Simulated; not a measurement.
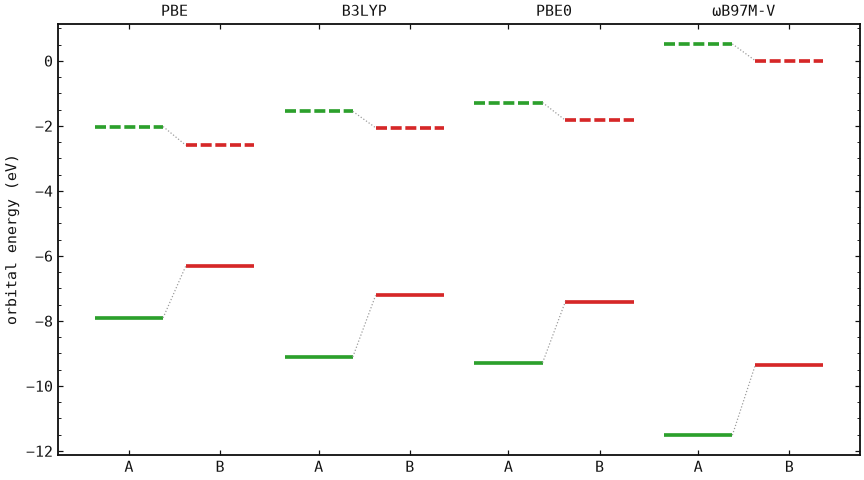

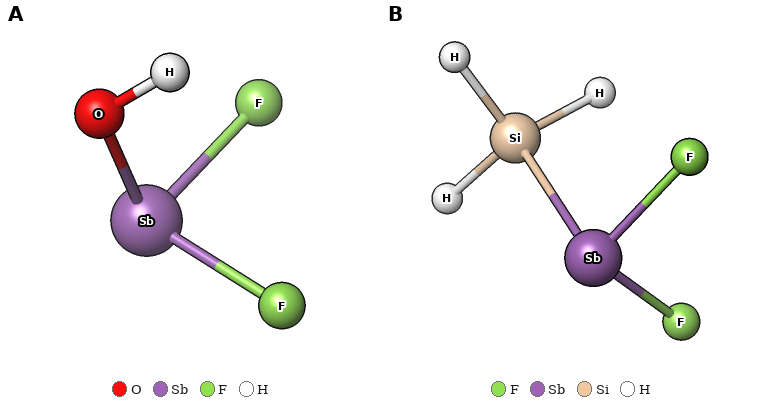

One change: A, SbHOF₂ (SMILES [OH][Sb]([F])[F]), becomes B, SiSbH₃F₂ (SMILES [F][Sb]([F])[SiH3]). OH on Sb is replaced by SiH₃. HOMO (solid) and LUMO (dashed) computed in def2-TZVPP at PBE0-D4/def2-TZVP geometries, both minima by their frequencies, gas phase. Empty levels above zero depend strongly on the basis.

What does the change do to HOMO and LUMO?

PBE: the HOMO rises by 1.60 eV, the LUMO falls by 0.58 eV, and the separation goes from 5.89 to 3.71 eV. B3LYP: the HOMO rises by 1.89 eV, the LUMO falls by 0.50 eV, and the separation goes from 7.55 to 5.16 eV. PBE0: the HOMO rises by 1.88 eV, the LUMO falls by 0.54 eV, and the separation goes from 8.00 to 5.58 eV. ωB97M-V: the HOMO rises by 2.15 eV, the LUMO falls by 0.51 eV, and the separation goes from 12.04 to 9.38 eV.

Do the functionals agree on the effect?

They agree on the direction for both levels; the HOMO shift lies between 1.60 and 2.15 eV and the LUMO shift between −0.58 and −0.50 eV, while the separations themselves differ by up to 6.2 eV between functionals.

Known limits of this run: core potentials past krypton; spin-orbit coupling is left out, and with Sb it can shift these values.
